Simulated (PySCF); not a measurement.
## Energy and gradient calculation, with input and output: C₂H₄AlBrF (charge −1)

The run: energy and gradient calculation of C₂H₄AlBrF, charge −1. Method and program: HF/STO-3G, RHF (PySCF 2.14.0).

The geometry comes from this level: GFN2-xTB. Figures and captions count atoms from 1; the log counts them from 0 in places.

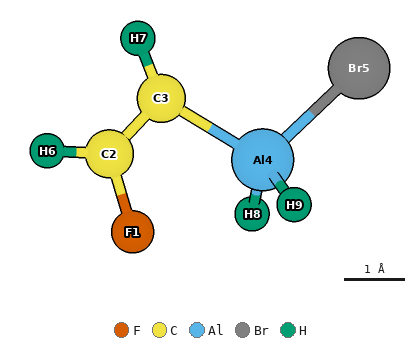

Figure 1. The input geometry (ball-and-stick view, seen at a tilt; atoms are numbered from 1 in the order of the input). Sticks mark near contacts. Bond lengths as drawn: Al–Br 2.31 Å, Al–C 2.04 Å, Al–H 1.59 Å, C–C 1.32 Å, C–F 1.37 Å and C–H 1.09 Å.

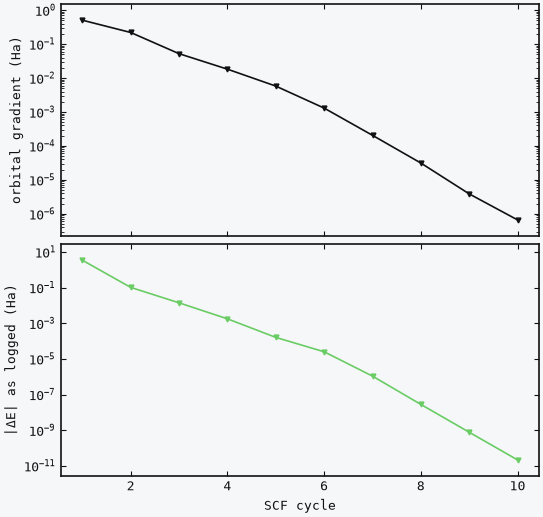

Figure 2. Convergence of the self-consistent field: orbital gradient and size of the energy change against the SCF cycle. The residual falls at every step.

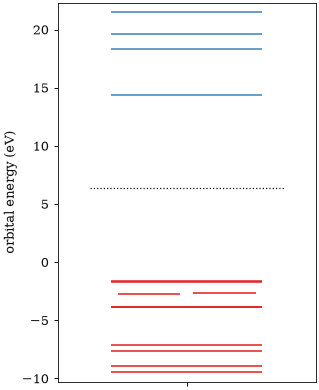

Figure 3. Orbital energies near the frontier; the dotted line parts filled from empty levels, and levels within 0.02 eV of each other stand side by side. Highest filled −1.63 eV, lowest empty 14.37 eV, 16.00 eV apart.

The input and output of the run follow.

**Input (run.py)**
```python
from pyscf import gto

mol = gto.M(
    atom='''
F       -0.868220      -0.388890       1.557250
C       -0.017760       0.671810       1.351730
C        0.540220       0.826540       0.168320
Al      -0.189330      -0.735940      -0.930720
Br       0.725050      -0.574440      -3.046520
H        0.061150       1.249590       2.274470
H        1.200420       1.690930       0.094180
H       -1.761920      -0.613450      -1.123740
H        0.310380      -2.126150      -0.344970
''',
    basis='sto-3g',
    verbose=4,
    max_memory=1860,
    spin=0,
    charge=-1,
)

hf = mol.RHF()
hf.conv_tol = 1e-10
hf.kernel()
if not hf.converged:
    hf = hf.newton().run(hf.mo_coeff, hf.mo_occ)

energy = hf.e_tot
print(f'total energy: {energy:.8f} hartree')
grad = hf.nuc_grad_method().kernel()
dip = hf.dip_moment()
pop, q = hf.mulliken_pop()
```

Launch command:
```bash
OMP_NUM_THREADS=1 python run.py
```

**What the program printed**
```
PySCF version 2.14.0

[INPUT] num. atoms = 9
[INPUT] num. electrons = 74
[INPUT] charge = -1
[INPUT] spin (= nelec alpha-beta = 2S) = 0
[INPUT] symmetry False subgroup None
[INPUT] Mole.unit = angstrom
[INPUT] Symbol           X                Y                Z      unit          X                Y                Z       unit  Magmom
[INPUT]  1 F     -0.868220000000  -0.388890000000   1.557250000000 AA   -1.640698015870  -0.734895592582   2.942776007479 Bohr   0.0
[INPUT]  2 C     -0.017760000000   0.671810000000   1.351730000000 AA   -0.033561535972   1.269536907744   2.554399494358 Bohr   0.0
[INPUT]  3 C      0.540220000000   0.826540000000   0.168320000000 AA    1.020867847013   1.561934230998   0.318078701287 Bohr   0.0
[INPUT]  4 Al    -0.189330000000  -0.735940000000  -0.930720000000 AA   -0.357781847164  -1.390725044112  -1.758805898655 Bohr   0.0
[INPUT]  5 Br     0.725050000000  -0.574440000000  -3.046520000000 AA    1.370145926616  -1.085534274995  -5.757088433010 Bohr   0.0
[INPUT]  6 H      0.061150000000   1.249590000000   2.274470000000 AA    0.115556752517   2.361382867995   4.298125378539 Bohr   0.0
[INPUT]  7 H      1.200420000000   1.690930000000   0.094180000000 AA    2.268465034450   3.195394595811   0.177974406412 Bohr   0.0
[INPUT]  8 H     -1.761920000000  -0.613450000000  -1.123740000000 AA   -3.329546253394  -1.159252491114  -2.123560835219 Bohr   0.0
[INPUT]  9 H      0.310380000000  -2.126150000000  -0.344970000000 AA    0.586533194543  -4.017841199744  -0.651898821191 Bohr   0.0

nuclear repulsion = 354.490051477348
number of shells = 26
number of NR pGTOs = 138
number of NR cGTOs = 46
basis = sto-3g
ecp = {}

******** <class 'pyscf.scf.hf.RHF'> ********
method = RHF
initial guess = minao
damping factor = 0
level_shift factor = 0
DIIS = <class 'pyscf.scf.diis.CDIIS'>
diis_start_cycle = 1
diis_space = 8
diis_damp = 0
SCF conv_tol = 1e-10
SCF conv_tol_grad = None
SCF max_cycles = 50
direct_scf = True
direct_scf_tol = 1e-13
Set gradient conv threshold to 1e-05
Initial guess from minao.
init E= -2955.23444915309
  HOMO = -0.315051739578318  LUMO = 0.081761097160311  gap/eV = 10.79783
cycle= 1 E= -2958.68284378124  delta_E= -3.45  |g|= 0.504  |ddm|= 3.49
  HOMO = -0.0120683951569336  LUMO = 0.490529378776933  gap/eV = 13.67638
cycle= 2 E= -2958.78587989158  delta_E= -0.103  |g|= 0.219  |ddm|= 0.959
  HOMO = -0.0429762132830587  LUMO = 0.512329518586188  gap/eV = 15.11064
cycle= 3 E= -2958.799913131  delta_E= -0.014  |g|= 0.052  |ddm|= 0.305
  HOMO = -0.0573848951052165  LUMO = 0.529557204691376  gap/eV = 15.97151
cycle= 4 E= -2958.80168780226  delta_E= -0.00177  |g|= 0.0182  |ddm|= 0.123
  HOMO = -0.0598149221132203  LUMO = 0.526830674314778  gap/eV = 15.96344
cycle= 5 E= -2958.80184880108  delta_E= -0.000161  |g|= 0.00578  |ddm|= 0.0349
  HOMO = -0.0599232528483225  LUMO = 0.528386098203067  gap/eV = 16.00871
cycle= 6 E= -2958.80187395008  delta_E= -2.51e-05  |g|= 0.0013  |ddm|= 0.0174
  HOMO = -0.0599331079587275  LUMO = 0.528177842994985  gap/eV = 16.00331
cycle= 7 E= -2958.80187503188  delta_E= -1.08e-06  |g|= 0.000205  |ddm|= 0.00382
  HOMO = -0.0599562895586541  LUMO = 0.528182117264134  gap/eV = 16.00406
cycle= 8 E= -2958.80187505979  delta_E= -2.79e-08  |g|= 3.13e-05  |ddm|= 0.000534
  HOMO = -0.0599560460623323  LUMO = 0.528183595333618  gap/eV = 16.00409
cycle= 9 E= -2958.80187506056  delta_E= -7.67e-10  |g|= 3.86e-06  |ddm|= 8.58e-05
  HOMO = -0.059956194150363  LUMO = 0.528183446387212  gap/eV = 16.00409
cycle= 10 E= -2958.80187506058  delta_E= -2.14e-11  |g|= 6.61e-07  |ddm|= 1.07e-05
  HOMO = -0.0599563205042548  LUMO = 0.528183554063944  gap/eV = 16.00410
Extra cycle  E= -2958.80187506058  delta_E= 1.36e-12  |g|= 2.79e-07  |ddm|= 1.32e-06
converged SCF energy = -2958.80187506058
total energy: -2958.80187506 hartree

******** <class 'pyscf.grad.rhf.Gradients'> for <class 'pyscf.scf.hf.RHF'> ********
unit = Eh/Bohr
--------------- RHF gradients ---------------
         x                y                z
0 F     0.0004546724     0.0011171793     0.0014512507
1 C    -0.0033406248    -0.0026110005     0.0024251589
2 C     0.0250348774     0.0295747089    -0.0085751036
3 Al     0.0082061615     0.0067283966    -0.0093229691
4 Br     0.0014169229    -0.0003010926    -0.0042235166
5 H    -0.0047082642    -0.0054371604     0.0024453422
6 H     0.0009696462     0.0058028137     0.0088139144
7 H    -0.0402850007     0.0017043576    -0.0063756674
8 H     0.0122516094    -0.0365782026     0.0133615907
----------------------------------------------

WARN: System has nonzero charge -1; the dipole moment is origin-dependent.
Location of origin: [0. 0. 0.]

Dipole moment(X, Y, Z, Debye): -0.29088,  3.03531,  6.66930
 ** Mulliken pop  **
pop of  0 F 1s            1.99907
pop of  0 F 2s            1.94124
pop of  0 F 2px           1.71734
pop of  0 F 2py           1.58276
pop of  0 F 2pz           1.95192
pop of  1 C 1s            1.99331
pop of  1 C 2s            1.13300
pop of  1 C 2px           1.00646
pop of  1 C 2py           0.88113
pop of  1 C 2pz           1.00446
pop of  2 C 1s            1.99361
pop of  2 C 2s            1.31222
pop of  2 C 2px           0.90162
pop of  2 C 2py           1.02755
pop of  2 C 2pz           1.08783
pop of  3 Al 1s           1.99937
pop of  3 Al 2s           1.97946
pop of  3 Al 3s           0.91218
pop of  3 Al 2px          1.94006
pop of  3 Al 2py          1.93915
pop of  3 Al 2pz          1.93237
pop of  3 Al 3px          0.54962
pop of  3 Al 3py          0.51790
pop of  3 Al 3pz          0.38578
pop of  4 Br 1s           2.00000
pop of  4 Br 2s           1.99984
pop of  4 Br 3s           1.99961
pop of  4 Br 4s           1.97000
pop of  4 Br 2px          1.99998
pop of  4 Br 2py          1.99999
pop of  4 Br 2pz          1.99990
pop of  4 Br 3px          1.99873
pop of  4 Br 3py          1.99967
pop of  4 Br 3pz          1.99434
pop of  4 Br 4px          1.93560
pop of  4 Br 4py          1.98431
pop of  4 Br 4pz          1.70601
pop of  4 Br 3dxy         1.99999
pop of  4 Br 3dyz         1.99995
pop of  4 Br 3dz^2        1.99961
pop of  4 Br 3dxz         1.99973
pop of  4 Br 3dx2-y2      1.99998
pop of  5 H 1s            1.00424
pop of  6 H 1s            1.00012
pop of  7 H 1s            1.35945
pop of  8 H 1s            1.35955
 ** Mulliken atomic charges  **
charge of    0F =     -0.19233
charge of    1C =     -0.01837
charge of    2C =     -0.32283
charge of    3Al =      0.84411
charge of    4Br =     -0.58723
charge of    5H =     -0.00424
charge of    6H =     -0.00012
charge of    7H =     -0.35945
charge of    8H =     -0.35955
```

**Key numbers**

```tsv
quantity	value
outcome	converged
total energy	−2958.801875 hartree
basis functions	46
largest force	2.099 eV/Å
HOMO	−1.63 eV
LUMO	14.37 eV
hardware	1 thread of Arm Neoverse V2, 24 GiB of memory available, shared host
wall time	2.4 s
peak memory	0.12 GiB
```

Also noted for this run: dipole of an ion depends on the origin.
